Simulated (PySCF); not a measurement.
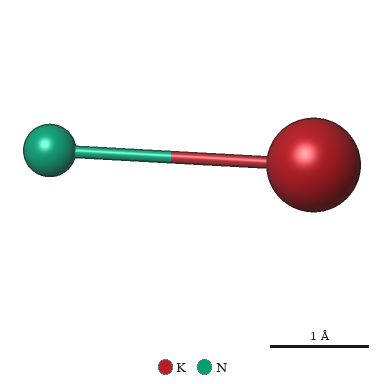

A diatomic species, drawn at its B2PLYP/STO-3G (UKS) bond length. The species is neutral and a spin triplet. Singly occupied orbitals: π↑↑. Program: PySCF 2.14.0; non-relativistic.

Give the equilibrium distance and the harmonic wavenumber with B2PLYP/STO-3G (UKS); CCSD/STO-3G (ROHF); HF/STO-3G (ROHF); PBE/STO-3G (UKS); PBE0/STO-3G (UKS); SCS-MP2/STO-3G (ROHF); r2SCAN0/STO-3G (UKS); wB97X/STO-3G (UKS).

The species is KN.

| level | r_e (Å) | ω_e (cm⁻¹) |
| --- | --- | --- |
| B2PLYP/STO-3G (UKS) | 2.711 | 299 |
| CCSD/STO-3G (ROHF) | 2.823 | 238 |
| HF/STO-3G (ROHF) | 2.559 | 489 |
| PBE/STO-3G (UKS) | 2.646 | 357 |
| PBE0/STO-3G (UKS) | 2.666 | 334 |
| SCS-MP2/STO-3G (ROHF) | 2.618 | 418 |
| r2SCAN0/STO-3G (UKS) | 2.705 | 305 |
| wB97X/STO-3G (UKS) | 2.647 | 348 |

The run warned: fragment energies failed; large T1 diagnostic. The determinant isn't a pure spin state (⟨S²⟩ up to 2.68).
